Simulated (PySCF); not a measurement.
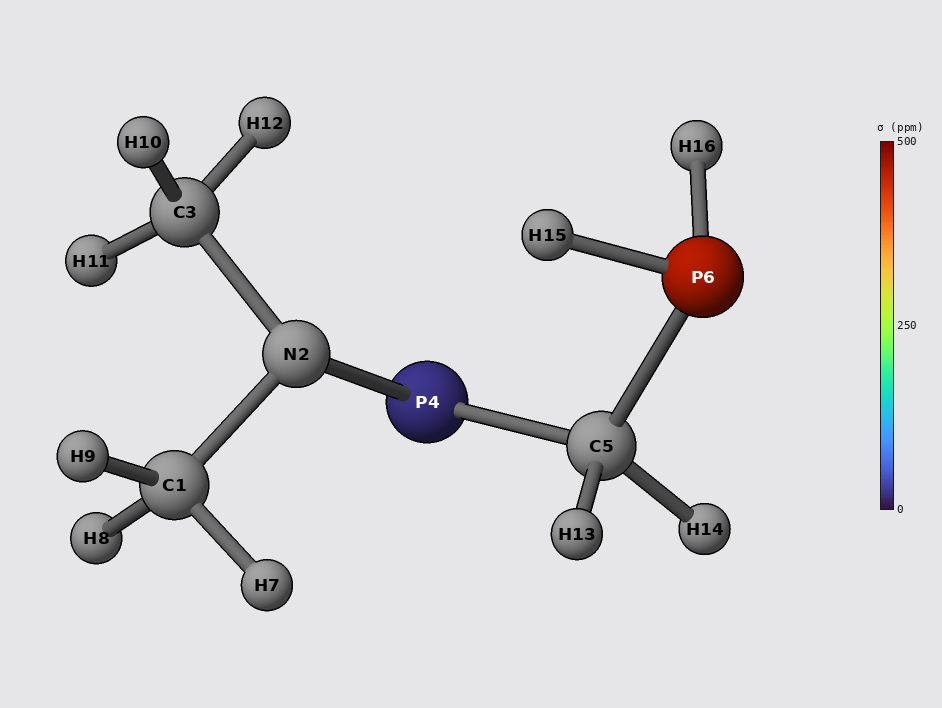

Atoms are coloured by their isotropic NMR shieldings (P only, the others grey). State: charge −1, singlet. Geometry: a distorted geometry made from a computed GFN2-xTB structure, not a minimum. Level of theory: GIAO PBE0/pcSseg-1 NMR shielding, non-relativistic, gas phase (PySCF 2.14.0).

Give the isotropic NMR shieldings of the P atoms atom by atom.

```
atom  σ (ppm)
  P4     24.5
  P6    462.1
```

Run time: the PBE0/pcSseg-1 NMR shielding run behind this (16 atoms in its input) took 57 s (wall time) on one thread (processor not recorded).
